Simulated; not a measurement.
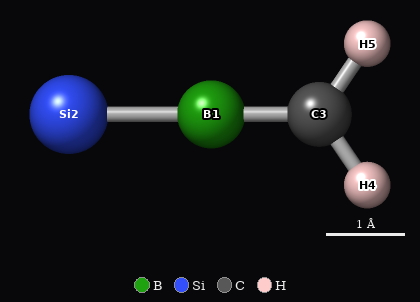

*The starting structure (ball-and-stick view, seen on its broad side; atoms are numbered from 1 in the order of the input).*

Bond lengths as drawn: B–C 1.40 Å, B–Si 1.84 Å and C–H 1.10 Å.

# Nudged elastic band, with input and output: CH$_{2}$BSi

CH$_{2}$BSi, multiplicity 2, computed with UKS r2SCAN-D4/STO-3G.

One setting was made poor on purpose. It belongs to a series of runs on one base structure; here: band between the two ends. Figures and captions count atoms from 1; the log counts them from 0 in places.

## Input file
```yaml
crystal:
  periodic: [false, false, false]
  atoms:
    - { symbol: B, position_ang: [0.538893, -0.328623, 0.342568] }
    - { symbol: Si, position_ang: [1.917575, -1.169477, 1.219229] }
    - { symbol: C, position_ang: [-0.509763, 0.310883, -0.324118] }
    - { symbol: H, position_ang: [-1.172772, -0.18294, -1.050078] }
    - { symbol: H, position_ang: [-0.773923, 1.370148, -0.1876] }
magnetization:
  spin_polarized: true
  initial_magnetization: 1
basis:
  gaussian: { orbitals: STO-3G }
hamiltonian:
  xc: r2scan
  dispersion: d4
neb:
  order_check: false
  images: 5
  f_tol: 0.5
  max_iterations: 55
  final_atoms:
    - { symbol: B, position_ang: [1.54275006, -0.73923086, 1.19671517] }
    - { symbol: Si, position_ang: [0.12531303, -0.53893093, -0.15173351] }
    - { symbol: C, position_ang: [-0.68752044, 0.94912608, -0.27344971] }
    - { symbol: H, position_ang: [-0.44081785, -1.61504552, -0.94728159] }
    - { symbol: H, position_ang: [-0.5397148, 1.94407223, 0.17575063] }
  initial_path:
    images:
      - { positions_ang: [[0.538893, -0.328623, 0.342568], [1.917575, -1.169477, 1.219229], [-0.509763, 0.310883, -0.324118], [-1.172772, -0.18294, -1.050078], [-0.773923, 1.370148, -0.1876]] }
      - { positions_ang: [[0.96919428, -0.70088693, 0.51465173], [1.43368076, -0.8957415, 0.91583335], [-0.63159431, 0.45102964, -0.24147959], [-1.00065651, -0.36998337, -1.01098203], [-0.77061423, 1.51557316, -0.17802246]] }
      - { positions_ang: [[1.39949557, -1.07315085, 0.68673546], [0.94978652, -0.622006, 0.6124377], [-0.75342562, 0.59117628, -0.15884118], [-0.82854101, -0.55702674, -0.97188605], [-0.76730545, 1.66099832, -0.16844492]] }
      - { positions_ang: [[1.82979685, -1.44541478, 0.85881918], [0.46589228, -0.3482705, 0.30904205], [-0.87525693, 0.73132291, -0.07620277], [-0.65642552, -0.74407011, -0.93279008], [-0.76399668, 1.80642348, -0.15886738]] }
      - { positions_ang: [[1.73411459, -1.21002014, 0.97145118], [0.35236586, -0.41182398, 0.1554502], [-0.8126781, 0.80392397, -0.14195175], [-0.58455629, -1.03439525, -0.93762058], [-0.68923605, 1.85230639, -0.04732804]] }
      - { positions_ang: [[1.63843232, -0.9746255, 1.08408318], [0.23883945, -0.47537745, 0.00185834], [-0.75009927, 0.87652503, -0.20770073], [-0.51268707, -1.32472039, -0.94245109], [-0.61447542, 1.89818931, 0.06421129]] }
      - { positions_ang: [[1.54275006, -0.73923086, 1.19671517], [0.12531303, -0.53893093, -0.15173351], [-0.68752044, 0.94912608, -0.27344971], [-0.44081785, -1.61504552, -0.94728159], [-0.5397148, 1.94407223, 0.17575063]] }
```

Machine: 1 thread of Intel Xeon @ 2.50GHz (Skylake/Cascade Lake), 64 GiB of memory available, shared host.

Run as:
```bash
dft run input.yaml --threads 1 --pin off --max-ram 2048MiB --backend cpu --events-out ev --progress --plain --runs-dir out
```

## The program's output
```
Engine: dft, x86_64-unknown-linux-gnu
Functional definition: r2SCAN
  parameter k0 = 0.174
  parameter k1 = 0.065
  parameter a1 = 4.9479
  exchange = r2scan_x(k0 = k0, k1 = k1, a1 = a1)
  correlation = r2scan_c
281 factors; integrals over basis functions are off by at most 1.5e-5 eV
mean field evaluation 1: about -9501.7778 eV, gradient 1.5e1 eV
mean field evaluation 2: about -9473.7707 eV, gradient 4.9e1 eV
mean field evaluation 4: about -9504.0522 eV, gradient 8.6e-1 eV
mean field evaluation 8: about -9504.0058 eV, gradient 1.8e-1 eV
mean field evaluation 16: about -9504.0075 eV, gradient 6.0e-5 eV
mean field evaluation 32: about -9503.7573 eV, gradient 1.8e0 eV
mean field -9504.00750968 eV, -349.2658339329 hartree, gradient 4.0e-5 eV, S^2 0.776188; 5 other end points of the search recorded, 0 dependent functions left out
the calculation of the forces begins
reference -9504.00751521 eV, -349.2658341362 hartree; 14, 13 occupied and 7, 8 virtual orbitals, 281 factors
292 factors; integrals over basis functions are off by at most 1.5e-5 eV
mean field evaluation 64: about -9499.6477 eV, gradient 5.1e-5 eV
mean field evaluation 96: about -9499.6477 eV, gradient 6.1e-6 eV
mean field -9499.64766080 eV, -349.1056124421 hartree, gradient 8.2e-6 eV, S^2 1.395337; 6 other end points of the search recorded, 0 dependent functions left out
[... from here on the field's lines of each further geometry are left out, up to the last ...]
NEB iter   1: max|band force component| = 2.113e2 eV/Å  barrier→ = 117.7839 eV  barrier← = 113.4256 eV  Δτ_max = 0.2000 Å  (885 SCF iters)
NEB iter   2: max|band force component| = 1.671e2 eV/Å  barrier→ = 79.8989 eV  barrier← = 75.5406 eV  Δτ_max = 0.2000 Å  (425 SCF iters)
NEB iter   3: max|band force component| = 1.374e2 eV/Å  barrier→ = 49.7845 eV  barrier← = 45.4262 eV  Δτ_max = 0.2000 Å  (479 SCF iters)
NEB iter   4: max|band force component| = 8.752e1 eV/Å  barrier→ = 35.3782 eV  barrier← = 31.0199 eV  Δτ_max = 0.1943 Å  (394 SCF iters)
NEB iter   5: max|band force component| = 4.640e1 eV/Å  barrier→ = 20.2974 eV  barrier← = 15.9391 eV  Δτ_max = 0.1991 Å  (411 SCF iters)
NEB iter   6: max|band force component| = 2.368e1 eV/Å  barrier→ = 9.1905 eV  barrier← = 4.8322 eV  Δτ_max = 0.2000 Å  (394 SCF iters)
NEB iter   7: max|band force component| = 1.292e1 eV/Å  barrier→ = 5.8399 eV  barrier← = 1.4816 eV  Δτ_max = 0.2000 Å  (372 SCF iters)
NEB iter   8: max|band force component| = 9.359e0 eV/Å  barrier→ = 5.3380 eV  barrier← = 0.9798 eV  Δτ_max = 0.1943 Å  (364 SCF iters)
NEB iter   9: max|band force component| = 1.388e1 eV/Å  barrier→ = 5.1520 eV  barrier← = 0.7938 eV  Δτ_max = 0.1022 Å  (411 SCF iters)
NEB iter  10: max|band force component| = 2.699e0 eV/Å  barrier→ = 5.0152 eV  barrier← = 0.6570 eV  Δτ_max = 0.2000 Å  (346 SCF iters)
NEB iter  11: max|band force component| = 2.866e0 eV/Å  barrier→ = 4.8728 eV  barrier← = 0.5145 eV  Δτ_max = 0.1016 Å  (376 SCF iters)
NEB iter  12: max|band force component| = 1.121e0 eV/Å  barrier→ = 4.8520 eV  barrier← = 0.4937 eV  Δτ_max = 0.2000 Å  (307 SCF iters)
NEB iter  13: max|band force component| = 1.251e0 eV/Å  barrier→ = 4.8087 eV  barrier← = 0.4504 eV  Δτ_max = 0.1001 Å  (382 SCF iters)
the calculation of the forces begins
reference -9499.44542084 eV, -349.0981802604 hartree; 14, 13 occupied and 7, 8 virtual orbitals, 292 factors
292 factors; integrals over basis functions are off by at most 3.7e-5 eV
mean field evaluation 1600: about -9499.2123 eV, gradient 1.5e-3 eV
mean field evaluation 1632: about -9499.2123 eV, gradient 1.9e-5 eV
mean field -9499.21225399 eV, -349.0896115368 hartree, gradient 9.4e-6 eV, S^2 1.455027; 7 other end points of the search recorded, 0 dependent functions left out
the calculation of the forces begins
reference -9499.21225950 eV, -349.0896117392 hartree; 14, 13 occupied and 7, 8 virtual orbitals, 292 factors
NEB iter  14: max|band force component| = 4.663e-1 eV/Å  barrier→ = 4.7935 eV  barrier← = 0.4352 eV  CI = image 4  Δτ_max = 0.0000 Å  (1012 SCF iters)
```

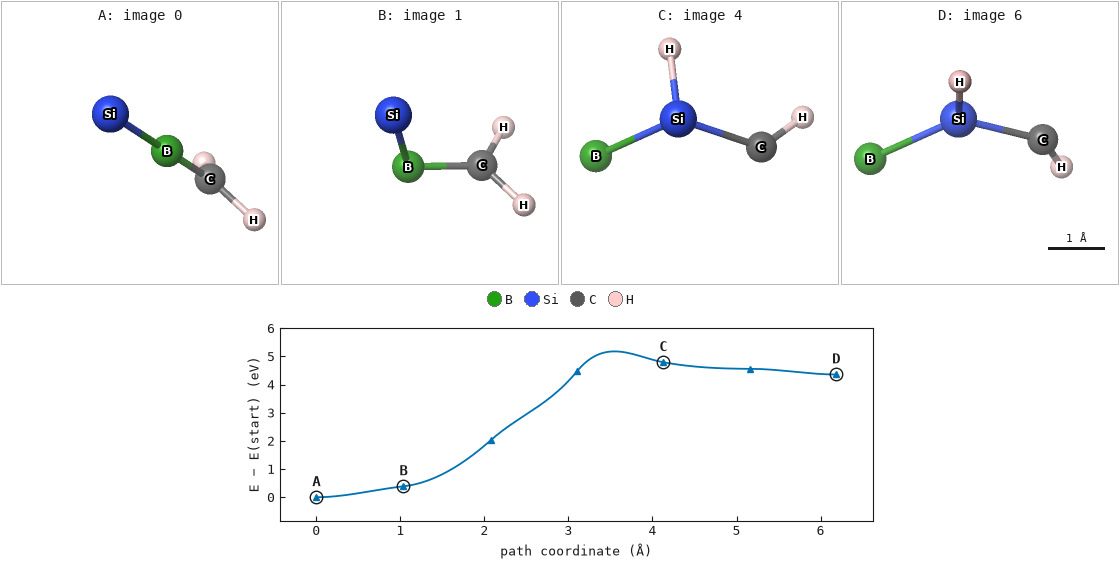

*Images of the last band (counted from 0; ball-and-stick, seen at a tilt) above the energy along the path; the line is a cubic interpolation that uses the forces.*

The highest image is number 4, 4.794 eV above the start and 0.435 eV above the end (the climbing image); the end lies 4.358 eV above the start. The path is 6.18 Å long. The band converged in 14 iterations.

```
Total energy: -9499.23557979 eV, -349.0904687443 hartree
Atom 0 at     1.688529    -0.991386     0.620988 Å, force     0.219626     0.006668     0.264942 eV/Å
Atom 1 at    -0.215766    -0.713682     0.494482 Å, force    -0.009658     0.076780    -0.539460 eV/Å
Atom 2 at    -0.541623     1.024714     0.347634 Å, force     0.103712     0.155893     0.146495 eV/Å
Atom 3 at    -0.079366    -0.976231    -0.962052 Å, force    -0.186745    -0.319272     0.046003 eV/Å
Atom 4 at    -0.851764     1.656576    -0.501051 Å, force    -0.126935     0.079932     0.082020 eV/Å
Dipole moment:    -0.036067    -0.062318     0.056081 e Å
this run last wrote the band of iteration 14 to [file]
```

## The last band as extended XYZ (Å, eV, eV/Å)
```
5
Properties=species:S:1:pos:R:3:forces:R:3 image=0 energy=-9504.02910
B     0.5389   -0.3286    0.3426    0.0018  -0.0012   0.0012
Si    1.9176   -1.1695    1.2192   -0.0008   0.0005  -0.0005
C    -0.5098    0.3109   -0.3241   -0.0021   0.0014  -0.0014
H    -1.1728   -0.1829   -1.0501    0.0006  -0.0004   0.0004
H    -0.7739    1.3701   -0.1876    0.0005  -0.0003   0.0003
5
Properties=species:S:1:pos:R:3:forces:R:3 image=1 energy=-9503.64121
B     0.8620   -0.4731   -0.1802    0.0284   0.0243   0.3619
Si    1.2506   -0.7269    1.5737    0.1585  -0.1304  -0.0467
C    -0.3572    0.1989   -0.3904    0.1210   0.3493  -0.2804
H    -1.3092   -0.2998   -0.6002   -0.2387  -0.0408   0.0010
H    -0.4462    1.3009   -0.4029   -0.0693  -0.2025  -0.0358
5
Properties=species:S:1:pos:R:3:forces:R:3 image=2 energy=-9502.00908
B     1.0712   -0.9697   -0.1449   -1.7768   1.6148  -0.6563
Si    0.5108   -0.1582    1.4707    0.4037   0.5353   1.2501
C    -0.1661    0.2796   -0.1951    0.6111  -1.5015  -0.2306
H    -0.8390   -0.4468   -0.6885    0.1098   0.0048  -0.7050
H    -0.5770    1.2950   -0.4422    0.6522  -0.6534   0.3418
5
Properties=species:S:1:pos:R:3:forces:R:3 image=3 energy=-9499.55908
B     1.6425   -1.3006    0.1802    0.1225  -0.0327   0.2203
Si    0.3091   -0.2711    1.1217    1.4657   0.1372   1.7210
C    -0.3522    0.6201   -0.1902   -1.3901  -2.7806  -1.0304
H    -0.7983   -0.5222   -0.3893   -0.2724   3.1292  -1.2628
H    -0.8011    1.4737   -0.7224    0.0743  -0.4532   0.3519
5
Properties=species:S:1:pos:R:3:forces:R:3 image=4 energy=-9499.23557
B     1.6885   -0.9914    0.6210    0.2196   0.0067   0.2649
Si   -0.2158   -0.7137    0.4945   -0.0097   0.0768  -0.5395
C    -0.5416    1.0247    0.3476    0.1037   0.1559   0.1465
H    -0.0794   -0.9762   -0.9621   -0.1867  -0.3193   0.0460
H    -0.8518    1.6566   -0.5011   -0.1269   0.0799   0.0820
5
Properties=species:S:1:pos:R:3:forces:R:3 image=5 energy=-9499.46836
B     1.6611   -1.1542    1.1399    0.0061   0.0040  -0.0053
Si    0.1270   -0.5403    0.0450   -0.0282   0.0316  -0.0022
C    -0.3377    1.0898    0.1516   -0.0179  -0.0355  -0.0091
H    -0.4278   -1.2523   -1.1057    0.0119   0.0054   0.0103
H    -1.0226    1.8569   -0.2308    0.0281  -0.0054   0.0062
5
Properties=species:S:1:pos:R:3:forces:R:3 image=6 energy=-9499.67082
B     1.5428   -0.7392    1.1967   -0.0005   0.0004  -0.0014
Si    0.1253   -0.5389   -0.1517    0.0030  -0.0059  -0.0022
C    -0.6875    0.9491   -0.2735    0.0073   0.0106  -0.0119
H    -0.4408   -1.6150   -0.9473   -0.0025  -0.0013   0.0062
H    -0.5397    1.9441    0.1758   -0.0074  -0.0038   0.0093
```

## Summary

```csv
quantity,value
outcome,converged
"highest image above the start",4.793 eV
"highest image above the end",0.435 eV
wall time,4.6 min
peak memory,0.14 GiB
```

## Notes

A deliberately poor setting: loose force. ⟨S²⟩ is 1.46 against 0.75 for a pure state: the solution is spin-contaminated. Whether the highest image is a saddle point, and of what order, was not checked.
